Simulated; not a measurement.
## Electronic structure of CH₂Cl₂FSi (doublet) in real space

The calculation's input:

```
crystal:
  periodic: [false, false, false]
  atoms:
    - {symbol: C, position_ang: [0.324008, 3.557037, -2.010887]}
    - {symbol: Cl, position_ang: [2.654617, 3.983607, 0.164829]}
    - {symbol: Cl, position_ang: [-0.922116, 3.660996, -0.745296]}
    - {symbol: F, position_ang: [2.964767, 2.764521, -2.550893]}
    - {symbol: Si, position_ang: [1.902183, 2.769817, -1.319008]}
    - {symbol: H, position_ang: [0.553798, 4.572314, -2.371936]}
    - {symbol: H, position_ang: [-0.068216, 2.968264, -2.852872]}
basis:
  gaussian: {orbitals: def2-TZVPD}
output: {forces: true, orbitals: {seedname: orbitals}}
magnetization: {spin_polarized: true, initial_magnetization: 1}
hamiltonian: {xc: {name: PBE0}}
```

Run with:

```sh
dft run input.yaml --threads 2 --pin off --max-ram 4350MiB --events-out events.jsonl --progress --plain --runs-dir runs
```

Geometry: PBE0-D3(BJ)/def2-SVP.

Method: isolated molecule in a Gaussian basis; Kohn-Sham density functional theory, functional PBE0.

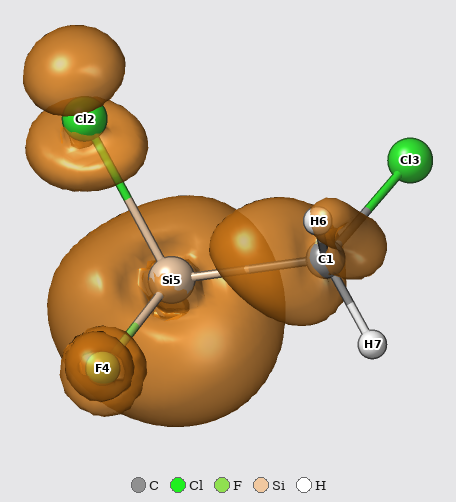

Figure 1. Isosurfaces of the spin density at +0.02 (orange) and −0.02 e/Å³ (purple), seen at a tilt.

Question: Describe the spin distribution.

Answer: The unpaired spin (1 electron) lies mostly on Si5 (about 0.7), Cl2 (about 0.1) and C1 (about 0.1), in electrons by Hirshfeld's partition. Only one sign reaches the isovalue.

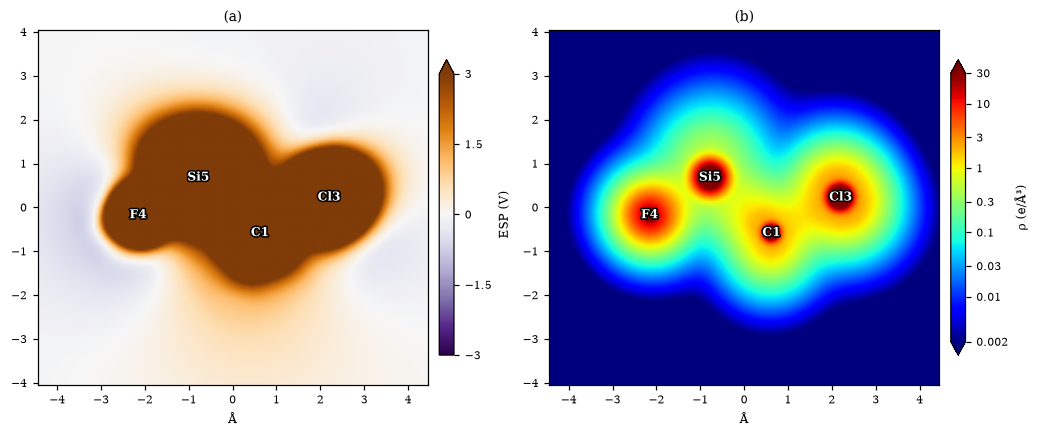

Figure 2. (a) electrostatic potential; (b) total electron density on the plane of atoms Cl3, C1 and Si5.

Question: Interpret the plot.

Answer:
- The section cuts through C, Cl, F and Si sites.
- Si–F (1.63 Å): ρ at the midpoint is about 1.1 e/Å³.
- C–Cl (1.78 Å): ρ is about 1.3 e/Å³ halfway.
- C–Si (1.89 Å): ρ at the midpoint is about 0.96 e/Å³.
- In this plane, outside the dense part of the molecule, the potential is most negative (−0.7 V) near F4.

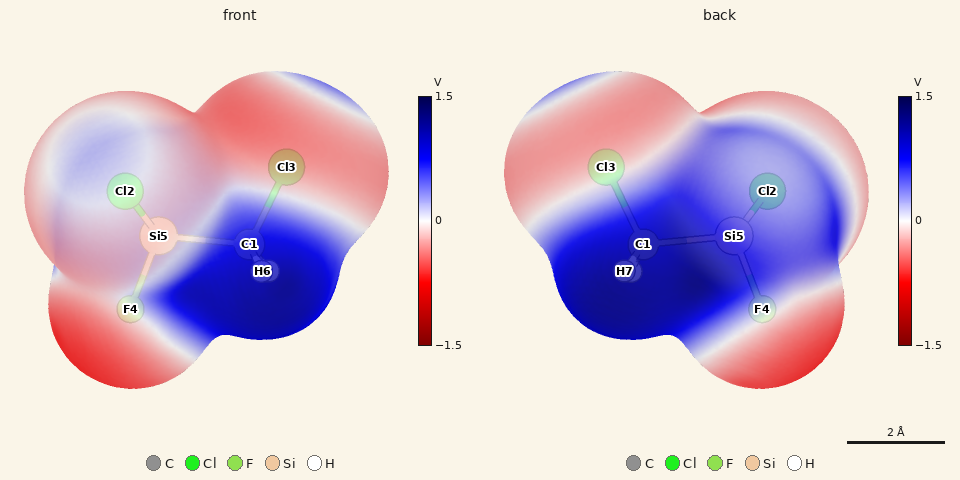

Figure 3. The molecular electrostatic potential painted on the density surface at 0.001 e/bohr³, seen from the front and from behind; red is negative and blue positive.

Question: Where is the surface potential most negative and most positive?

Answer: The most negative region (about −0.6 V) lies over F4, the most positive (about +1.3 V) over Si5 and H7. Cl3 shows a σ-hole: about +0.4 V at the tip opposite its bond, against about −0.3 V on its flanks.

The run behind this (7 atoms in its input) took 8.1 s (wall time) on 2 threads of Intel Xeon 6975P-C (Granite Rapids). The host was shared, and the program was a development build.
